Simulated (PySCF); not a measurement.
# He: the SCF solver's settings

Do solver options change the result for He, or only the number of cycles?

Computed with PySCF 2.14.0. Level: method and basis as typed in the scripts.

3 further runs of the same task are left out: 3 that didn't finish.

## (1) The atom

He: 1 atom, charge 0, spin multiplicity 1.

## (2) Base script

Input file input.py:

```python
from pyscf import gto, scf, mp

mol = gto.M(
    atom='He 0 0 0',
    basis='sbkjc',
    charge=0,
    spin=0,
    verbose=4,
)
mf = scf.RHF(mol)
mf.kernel()
mp.MP2(mf).kernel()
mf.dip_moment()
print('orbital energies (hartree):', mf.mo_energy[..., max(0, mol.nelec[1]-3):mol.nelec[0]+3].round(4))
```

Run with:

```console
$ OMP_NUM_THREADS=1 python input.py
```

The log of this run is left out.

In short: E(SCF) = -2.835680 Eh, 4 cycles, E(MP2) − E(SCF) = -0.01150 Eh.

## (3) DIIS space 4

Run 1 changes DIIS space: default → 4.

input.py, as its differences from that of step 2:

```diff
@@ -10,2 +10,3 @@
 mf = scf.RHF(mol)
+mf.diis_space = 4
 mf.kernel()
```

Run with:

```console
$ OMP_NUM_THREADS=1 python input.py
```

Standard output:

```text
PySCF version 2.14.0

[INPUT] verbose = 4
[INPUT] num. atoms = 1
[INPUT] num. electrons = 2
[INPUT] charge = 0
[INPUT] spin (= nelec alpha-beta = 2S) = 0
[INPUT] symmetry False subgroup None
[INPUT] Mole.unit = angstrom
[INPUT] Symbol           X                Y                Z      unit          X                Y                Z       unit  Magmom
[INPUT]  1 He     0.000000000000   0.000000000000   0.000000000000 AA    0.000000000000   0.000000000000   0.000000000000 Bohr   0.0

nuclear repulsion = 0
number of shells = 2
number of NR pGTOs = 3
number of NR cGTOs = 2
basis = sbkjc
ecp = {}

******** <class 'pyscf.scf.hf.RHF'> ********
method = RHF
initial guess = minao
damping factor = 0
level_shift factor = 0
DIIS = <class 'pyscf.scf.diis.CDIIS'>
diis_start_cycle = 1
diis_space = 4
diis_damp = 0
SCF conv_tol = 1e-09
SCF conv_tol_grad = None
SCF max_cycles = 50
direct_scf = True
direct_scf_tol = 1e-13
Set gradient conv threshold to 3.16228e-05
Initial guess from minao.
init E= -2.83023067815302
  HOMO = -0.906302069216747  LUMO = 2.07697305345515  gap/eV = 81.17905
cycle= 1 E= -2.83567915147906  delta_E= -0.00545  |g|= 0.00201  |ddm|= 0.00407
  HOMO = -0.903341702253078  LUMO = 2.08194995739838  gap/eV = 81.23392
cycle= 2 E= -2.83567987052686  delta_E= -7.19e-07  |g|= 0.000132  |ddm|= 0.0012
  HOMO = -0.903571513953557  LUMO = 2.08170264986835  gap/eV = 81.23345
cycle= 3 E= -2.83567987364057  delta_E= -3.11e-09  |g|= 4.72e-10  |ddm|= 8.46e-05
  HOMO = -0.90357151096718  LUMO = 2.08170264658609  gap/eV = 81.23345
cycle= 4 E= -2.83567987364057  delta_E=    0  |g|= 2.2e-10  |ddm|= 1.62e-10
  HOMO = -0.903571508346171  LUMO = 2.08170264376005  gap/eV = 81.23345
Extra cycle  E= -2.83567987364057  delta_E= -4.44e-16  |g|= 1.44e-11  |ddm|= 1.32e-10
converged SCF energy = -2.83567987364057

******** <class 'pyscf.mp.mp2.RMP2'> ********
nocc = 1, nmo = 2
E(RMP2) = -2.84717648704078  E_corr = -0.0114966134002165
E(SCS-RMP2) = -2.84947580972083  E_corr = -0.0137959360802598
E_corr(same-spin) = 0
E_corr(oppo-spin) = -0.0114966134002165
Dipole moment(X, Y, Z, Debye):  0.00000,  0.00000,  0.00000
orbital energies (hartree): [-0.9036  2.0817]
```

Wall time 0.57 s (1 thread of Arm Neoverse V2, shared host).

Outcome: E(SCF) = -2.835680 Eh (no change), 4 cycles, E(MP2) − E(SCF) = -0.01150 Eh.

## (4) Level shift 1 hartree

Run 2 changes level shift: none → 1 hartree.

input.py, as its differences from that of step 2:

```diff
@@ -10,2 +10,3 @@
 mf = scf.RHF(mol)
+mf.level_shift = 1.0
 mf.kernel()
```

Run with:

```console
$ OMP_NUM_THREADS=1 python input.py
```

Standard output:

```text
[... 23 set-up lines left out, the same as in an earlier log ...]
level_shift factor = 1.0
[... 2 set-up lines left out, the same as in an earlier log ...]
diis_space = 8
[... 8 set-up lines left out, the same as in an earlier log ...]
init E= -2.83023067815302
  HOMO = -0.903291625158098  LUMO = 3.07697301889625  gap/eV = 108.30852
cycle= 1 E= -2.83567891905466  delta_E= -0.00545  |g|= 0.00231  |ddm|= 0.00401
  HOMO = -0.903307170251555  LUMO = 3.08198685662478  gap/eV = 108.44537
cycle= 2 E= -2.83567978766582  delta_E= -8.69e-07  |g|= 0.000693  |ddm|= 0.00104
  HOMO = -0.903571530552976  LUMO = 3.08170266925252  gap/eV = 108.44483
cycle= 3 E= -2.83567986822724  delta_E= -8.06e-08  |g|= 0.000174  |ddm|= 0.000333
  HOMO = -0.903571524760879  LUMO = 3.08170266181697  gap/eV = 108.44483
cycle= 4 E= -2.83567987329971  delta_E= -5.07e-09  |g|= 4.36e-05  |ddm|= 8.36e-05
  HOMO = -0.903571518971892  LUMO = 3.08170265538755  gap/eV = 108.44483
cycle= 5 E= -2.8356798736191  delta_E= -3.19e-10  |g|= 1.09e-05  |ddm|= 2.1e-05
  HOMO = -0.903570255984993  LUMO = 2.081703992515  gap/eV = 81.23345
Extra cycle  E= -2.83567987364047  delta_E= -2.14e-11  |g|= 7.19e-07  |ddm|= 6.56e-06
converged SCF energy = -2.83567987364047

******** <class 'pyscf.mp.mp2.RMP2'> ********
nocc = 1, nmo = 2
E(RMP2) = -2.84717648722502  E_corr = -0.0114966135845445
E(SCS-RMP2) = -2.84947580994193  E_corr = -0.0137959363014534
E_corr(same-spin) = 0
E_corr(oppo-spin) = -0.0114966135845445
Dipole moment(X, Y, Z, Debye):  0.00000,  0.00000,  0.00000
orbital energies (hartree): [-0.9036  2.0817]
```

Wall time 0.59 s (1 thread of Arm Neoverse V2, shared host).

Result: E(SCF) = -2.835680 Eh (no change), 5 cycles, E(MP2) − E(SCF) = -0.01150 Eh.

## (5) Cycle limit 8

Run 3 changes cycle limit: 50 → 8.

input.py, as its differences from that of step 2:

```diff
@@ -10,2 +10,3 @@
 mf = scf.RHF(mol)
+mf.max_cycle = 8
 mf.kernel()
```

Run with:

```console
$ OMP_NUM_THREADS=1 python input.py
```

Standard output:

```text
[... 30 set-up lines left out, the same as in an earlier log ...]
SCF max_cycles = 8
[... 4 set-up lines left out, the same as in an earlier log ...]
init E= -2.83023067815302
  HOMO = -0.906302069216747  LUMO = 2.07697305345515  gap/eV = 81.17905
cycle= 1 E= -2.83567915147906  delta_E= -0.00545  |g|= 0.00201  |ddm|= 0.00407
  HOMO = -0.903341702253078  LUMO = 2.08194995739838  gap/eV = 81.23392
cycle= 2 E= -2.83567987052686  delta_E= -7.19e-07  |g|= 0.000132  |ddm|= 0.0012
  HOMO = -0.903571513953557  LUMO = 2.08170264986835  gap/eV = 81.23345
cycle= 3 E= -2.83567987364057  delta_E= -3.11e-09  |g|= 4.72e-10  |ddm|= 8.46e-05
  HOMO = -0.90357151096718  LUMO = 2.08170264658609  gap/eV = 81.23345
cycle= 4 E= -2.83567987364057  delta_E=    0  |g|= 2.2e-10  |ddm|= 1.62e-10
  HOMO = -0.903571508346171  LUMO = 2.08170264376005  gap/eV = 81.23345
Extra cycle  E= -2.83567987364057  delta_E= -4.44e-16  |g|= 1.44e-11  |ddm|= 1.32e-10
converged SCF energy = -2.83567987364057

******** <class 'pyscf.mp.mp2.RMP2'> ********
nocc = 1, nmo = 2
E(RMP2) = -2.84717648704078  E_corr = -0.0114966134002165
E(SCS-RMP2) = -2.84947580972083  E_corr = -0.0137959360802598
E_corr(same-spin) = 0
E_corr(oppo-spin) = -0.0114966134002165
Dipole moment(X, Y, Z, Debye):  0.00000,  0.00000,  0.00000
orbital energies (hartree): [-0.9036  2.0817]
```

It took 0.58 s on 1 thread of Arm Neoverse V2, shared host.

Outcome: E(SCF) = -2.835680 Eh (no change), 4 cycles, E(MP2) − E(SCF) = -0.01150 Eh.

## (6) Damping 0.8

Run 4 changes damping: none → 0.8.

input.py, as its differences from that of step 2:

```diff
@@ -10,2 +10,4 @@
 mf = scf.RHF(mol)
+mf.damp = 0.8
+mf.diis_start_cycle = 8
 mf.kernel()
```

Run with:

```console
$ OMP_NUM_THREADS=1 python input.py
```

Standard output:

```text
[... 22 set-up lines left out, the same as in an earlier log ...]
damping factor = 0.8
[... 2 set-up lines left out, the same as in an earlier log ...]
diis_start_cycle = 8
[... 9 set-up lines left out, the same as in an earlier log ...]
init E= -2.83023067815302
  HOMO = -0.906302069216747  LUMO = 2.07697305345515  gap/eV = 81.17905
cycle= 1 E= -2.83567915147906  delta_E= -0.00545  |g|= 0.00201  |ddm|= 0.00407
  HOMO = -0.905709941851779  LUMO = 2.07796838027157  gap/eV = 81.19002
cycle= 2 E= -2.83567939627762  delta_E= -2.45e-07  |g|= 0.00163  |ddm|= 0.000241
  HOMO = -0.905244854148462  LUMO = 2.07875541477274  gap/eV = 81.19878
cycle= 3 E= -2.83567955807829  delta_E= -1.62e-07  |g|= 0.00133  |ddm|= 0.000196
  HOMO = -0.904879783165037  LUMO = 2.07937753769012  gap/eV = 81.20578
cycle= 4 E= -2.8356796650287  delta_E= -1.07e-07  |g|= 0.00108  |ddm|= 0.000159
  HOMO = -0.904593414157905  LUMO = 2.07986913241243  gap/eV = 81.21136
cycle= 5 E= -2.83567973572701  delta_E= -7.07e-08  |g|= 0.000877  |ddm|= 0.000129
  HOMO = -0.904368941583782  LUMO = 2.08025744426561  gap/eV = 81.21582
cycle= 6 E= -2.8356797824634  delta_E= -4.67e-08  |g|= 0.000713  |ddm|= 0.000105
  HOMO = -0.90419312083381  LUMO = 2.08056405682878  gap/eV = 81.21938
cycle= 7 E= -2.83567981336043  delta_E= -3.09e-08  |g|= 0.00058  |ddm|= 8.56e-05
  HOMO = -0.903505131376715  LUMO = 2.0817741148732  gap/eV = 81.23359
cycle= 8 E= -2.83567987338064  delta_E= -6e-08  |g|= 3.81e-05  |ddm|= 0.000348
  HOMO = -0.90356715011896  LUMO = 2.08170733739183  gap/eV = 81.23346
cycle= 9 E= -2.83567987363945  delta_E= -2.59e-10  |g|= 2.5e-06  |ddm|= 2.28e-05
  HOMO = -0.903571222181658  LUMO = 2.08170295195149  gap/eV = 81.23345
Extra cycle  E= -2.83567987364056  delta_E= -1.12e-12  |g|= 1.64e-07  |ddm|= 1.5e-06
converged SCF energy = -2.83567987364056

******** <class 'pyscf.mp.mp2.RMP2'> ********
nocc = 1, nmo = 2
E(RMP2) = -2.84717648708289  E_corr = -0.0114966134423323
E(SCS-RMP2) = -2.84947580977136  E_corr = -0.0137959361307987
E_corr(same-spin) = 0
E_corr(oppo-spin) = -0.0114966134423323
Dipole moment(X, Y, Z, Debye):  0.00000,  0.00000,  0.00000
orbital energies (hartree): [-0.9036  2.0817]
```

Wall time 0.59 s (1 thread of Arm Neoverse V2, shared host).

Outcome: E(SCF) = -2.835680 Eh (no change), 9 cycles, E(MP2) − E(SCF) = -0.01150 Eh.

The script also starts DIIS later, which adds to the count of cycles.

## (7) Comparison

| run | E(SCF) (hartree) | from base (eV) | cycles | gap (eV) | after the SCF |
| --- | --- | --- | --- | --- | --- |
| base | -2.835680 | 0 | 4 | 81.23 | MP2 correlation -0.313 eV |
| DIIS space 4 | -2.835680 | 0.0000 | 4 | 81.23 | MP2 correlation -0.313 eV |
| level shift 1 hartree | -2.835680 | 0.0000 | 5 | 81.23 | MP2 correlation -0.313 eV |
| cycle limit 8 | -2.835680 | 0.0000 | 4 | 81.23 | MP2 correlation -0.313 eV |
| damping 0.8 | -2.835680 | 0.0000 | 9 | 81.23 | MP2 correlation -0.313 eV |

Wall time on 1 thread of Arm Neoverse V2, shared host, start-up included: base 0.59 s; DIIS space 4 0.57 s; level shift 1 hartree 0.59 s; cycle limit 8 0.58 s; damping 0.8 0.59 s.

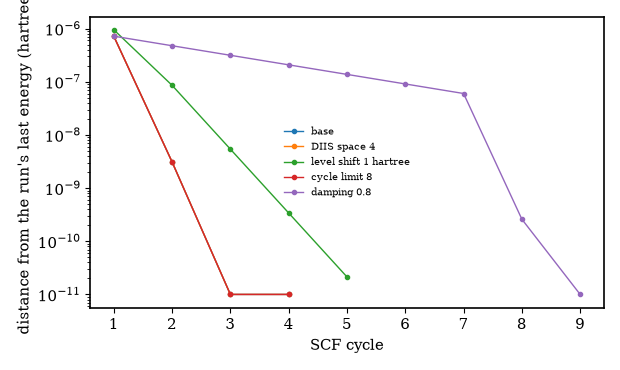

How each run approaches its own final energy.

In words: The SCF energy stays the same, to the digits that matter, with DIIS space 4 or level shift 1 hartree or cycle limit 8 or damping 0.8. The base needs 4 cycles and the run with damping 0.8 needs 9. The cycles with DIIS space 4 repeat those of the base digit for digit, so the setting never acted.
